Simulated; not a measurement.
## Single-point calculation of CdTe

System: CdTe (P6₃/mmc, 4 atoms in the cell).
Method: DFT, LDA, plane waves, PAW.

The structure was built on a prototype by a generator. The geometry comes from this level: r2SCAN.

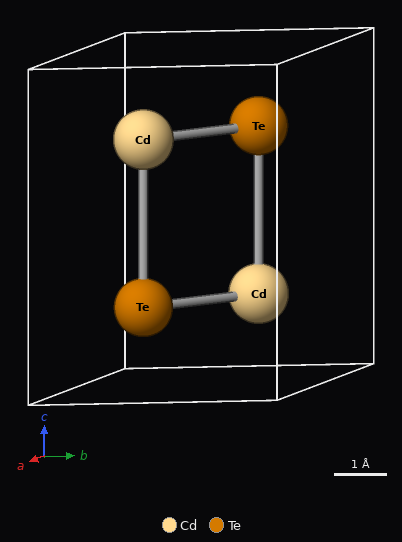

The structure (ball-and-stick view of the cell of the calculation, seen slightly off an axis). Near neighbours in the crystal (not all of them lie inside the picture): Cd has 5 Te at 2.82 to 3.31 Å; Te has 5 Cd at 2.82 to 3.31 Å.

### The input
```yaml
crystal:
  lattice:
    - [4.8840757487, 0.0, 0.0]
    - [-2.4420378743, 4.2297336724, 0.0]
    - [0.0, 0.0, 6.622245668]
  atoms:
    - { symbol: Cd, position: [0.3333333333, 0.6666666667, 0.25] }
    - { symbol: Cd, position: [0.6666666667, 0.3333333333, 0.75] }
    - { symbol: Te, position: [0.6666666667, 0.3333333333, 0.25] }
    - { symbol: Te, position: [0.3333333333, 0.6666666667, 0.75] }
kpoints:
  mp_grid: { grid: [6, 6, 4] }
hamiltonian:
  xc: lda
scf:
  occupations: { method: fermi_dirac, width: 0.02 }
output:
  optics:
    e_range: [0.5, 10]
    de: 0.05
    sigma: 0.25
    scissors: 0
    scheme: fermi_dirac
    drude_damping: 0.1
    bands: auto
    eta: 0.1
```

Command:
```bash
dft run input.yaml --threads 4 --pin off --max-ram 3686MiB --backend cpu --events-out ev --progress --plain --runs-dir out
```

### Output
```
Error: YAML parse error: error: line 26 column 5: unknown field `eta`, expected one of e_range, de, sigma, scheme, scissors, drude_damping, nscf_kmesh, kdotp_interpolation, bands, direct_gap_floor, off_mesh_gap_check, smearing_carriers
  --> <input>:26:5
   |
24 |     drude_damping: 0.1
25 |     bands: auto
26 |     eta: 0.1
   |     ^ unknown field `eta`, expected one of e_range, de, sigma, scheme, scissors, drude_damping, nscf_kmesh, kdotp_interpolation, bands, direct_gap_floor, off_mesh_gap_check, smearing_carriers
27 | checkpoint: { write: ck, compress: false, write_wavefunctions: false,…
   |
```

### What the run reported

| quantity | value |
| --- | --- |
| outcome | refused by the program |
| space group (tolerance 0.01 Å) | P6₃/mmc (194) |
| hardware | 4 threads of Arm Neoverse N1, 54 GiB of memory available, shared host |

### Diagnosis

Some settings of this run were drawn to be unusual or wrong. The program refused the input: “YAML parse error: error: line 26 column 5: unknown field `eta`, expected one of e_range, de, sigma, scheme, scissors, drude_damping, nscf_kmesh, kdotp_interpolation, bands, direct_gap_floor, off_mesh_gap_check, smearing_carriers --> <input>:26:5 | 24 | drude_damping: 0.1 25 | bands: auto 26 | eta: 0.1 | ^ unknown …”

The run behind this (4 atoms in its input) lasted 0.04 s of wall time on 4 threads of Arm Neoverse N1. The machine was shared with other jobs. The program was a development build.
